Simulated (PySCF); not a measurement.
## Electronic structure of C3H9FSSi in real space

```csv
atom,x (Å),y (Å),z (Å)
C,-0.8725,1.3677,0.1946
C,-0.3315,0.0870,-0.4408
C,-1.4020,-1.0035,-0.4374
Si,1.2541,-0.5055,0.4130
F,1.8723,-1.7485,-0.4161
S,2.7296,1.0519,0.3494
H,-1.7474,1.7217,-0.3482
H,-1.1638,1.1903,1.2279
H,-0.1210,2.1543,0.1819
H,-0.0892,0.3123,-1.4873
H,-1.0312,-1.9116,-0.9064
H,-1.7046,-1.2429,0.5800
H,-2.2831,-0.6710,-0.9837
H,1.1173,-1.0291,1.7592
H,3.7685,0.2350,0.2918
```

Geometry: GFN2-xTB.

Theory: wB97X-D/def2-SVPD, SCF density, gas phase in PySCF.

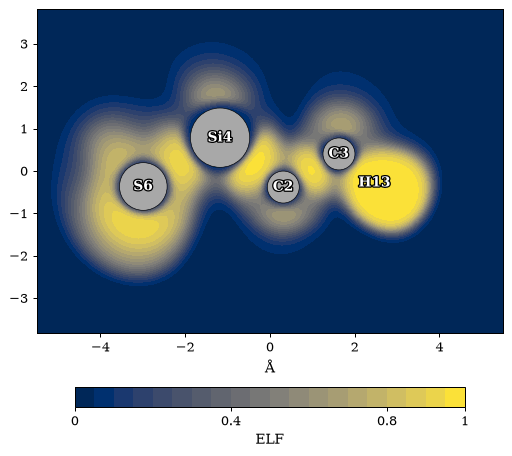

Figure 1. Electron localisation function on the plane of atoms C2, C3 and H13. Grey discs cover the atomic cores.

Interpret the plot.

The plane passes through C, Si, S and H nuclei.
C–C (1.53 Å): the ELF peaks at about 0.95 between the atoms: a shared electron pair.
C–Si (1.90 Å): the ELF peaks at about 0.95 between the atoms, as expected for a shared electron pair.
Si–S (2.15 Å): the ELF peaks at about 0.95 between the atoms; localised, covalent bonding.
C–H (1.09 Å): the ELF climbs to about 1 towards the hydrogen, as it does in any bond to H: an ordinary covalent bond to hydrogen.
The ELF also peaks beside S6, away from the bonds: lone-pair regions.

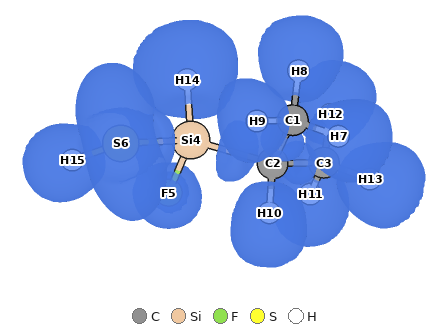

Figure 2. Isosurface of the ELF at 0.8 (blue), seen from one side. Only the valence region is drawn (cores and ρ < 0.01 e/Å³ removed).

Where are the electrons localised?

The ELF exceeds this value in two regions between bonded C–C atoms (shared pairs), one region between bonded C–Si atoms (shared pairs), nine regions around hydrogen nuclei, one region on S in which the atom's valence shell and bonds are merged and one region wrapped around F (its lone pairs, merged into a ring or cap). Along the contacts the grid gives the following. Si–F (1.62 Å): the ELF peaks at about 0.85 in the valence shell of F, 0.6 Å from its nucleus, and is about 0.50 at the midpoint.

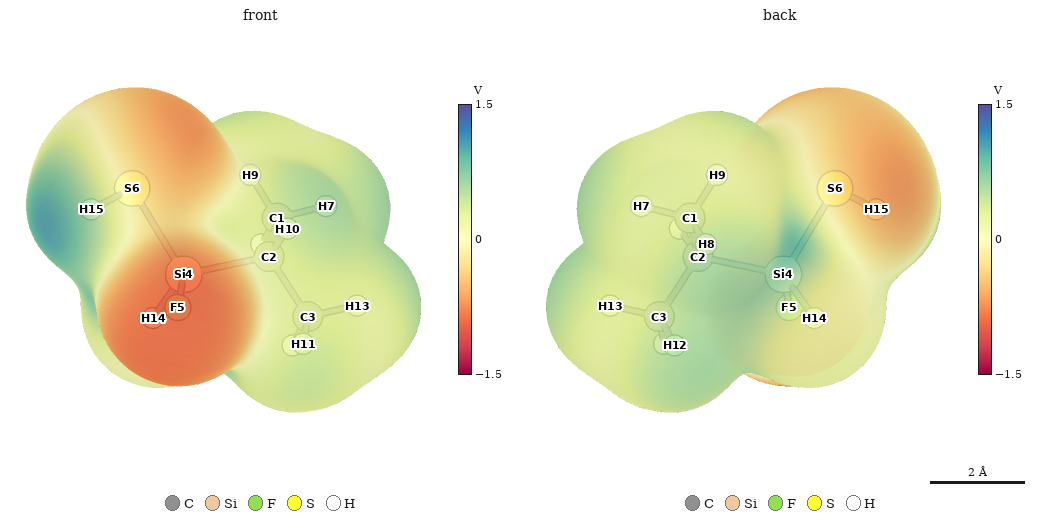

Figure 3. The molecular electrostatic potential painted on the density surface at 0.001 e/bohr³, seen from the front and from behind; red is negative and blue positive.

Which sites attract a positive test charge, and which a negative one?

A positive charge is drawn to the negative regions and a negative charge to the positive ones. The most negative region (about −0.9 V) lies over F5, the most positive (about +1.0 V) over H15.

Cost: the TDDFT wB97X-D/def2-SVPD run behind this (15 atoms in its input) took 52 s (wall time) on one thread of Arm Neoverse V1, with a peak memory of 0.88 GiB. The host was shared with other jobs, which can slow a run.
